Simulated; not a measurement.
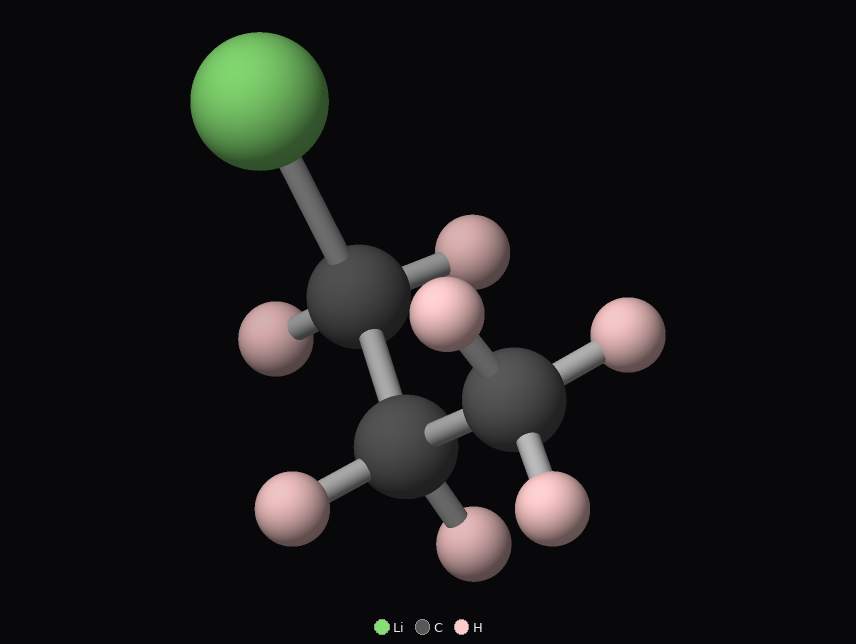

The computed structure is the end point of a PBE0-D4/def2-TZVP optimisation. No frequency run is at hand to confirm it as a minimum. Properties computed with RKS PBE0-D4/def2-TZVP.

What does the calculation give?

The species is C3H7Li (`[Li][CH2]CC`).
- dipole moment: 5.43 D
- dispersion correction: −13.7 kJ/mol

Timing: the PBE0-D4/def2-TZVP relaxation behind this (11 atoms in its input) took 22 s of wall time on 2 threads of AMD EPYC 7B13. The host was shared with other jobs. The program was a development build.
